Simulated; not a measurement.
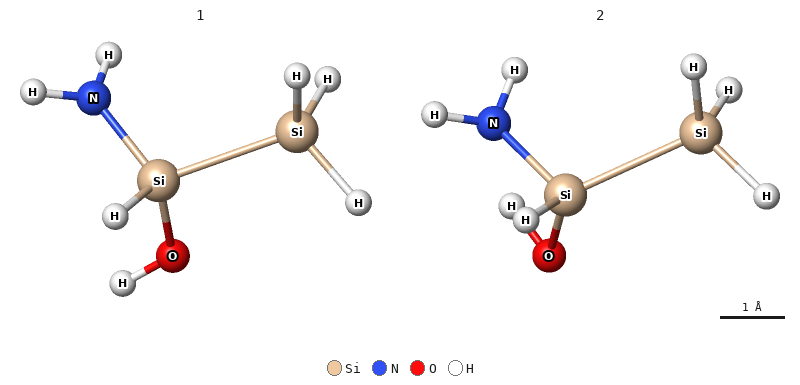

Two geometries of Si₂NH₇O (started from a transition state, displaced along its imaginary mode), drawn at one scale. One is the start of a relaxation, the other its converged end. Style: ball-and-stick. Shown at a tilt.

Computed with an electronic-structure code, RKS PBE0-D4/def2-TZVP. Set-up: force threshold 0.005 eV/Å; at most 200 steps.

Q: Which one is relaxed?

A: Structure 1 is the relaxed one. The energy falls by 26.4 kcal/mol in 29 accepted moves (34 points after the start). The largest force component goes from 1.7 to 0.0029 eV/Å. The line search rejected the trial steps at points 9, 17, 20, 21, 33 of the run, counted from 0. The forces were under the threshold at step 22 (counted from 0), but the run went on from there. The atom that moves furthest after the best rigid fit is an H atom (1.22 Å). Largest moves by element: H 1.22 Å, N 0.45 Å, O 0.37 Å, Si 0.29 Å. Among the contacts that change: H–N 1.551 → 3.106 Å, H–Si 1.849 → 2.260 Å, N–Si 1.790 → 1.709 Å, H–O 1.030 → 0.959 Å. Bond angles that change, for instance: Si–O–H 85.1° → 117.3°, N–Si–O 84.1° → 115.4°, O–Si–Si 119.3° → 103.5°. Among other motions, groups turn about O–Si by about 60°. Cost: 88 s on 4 threads of Arm Neoverse V1 (shared host).
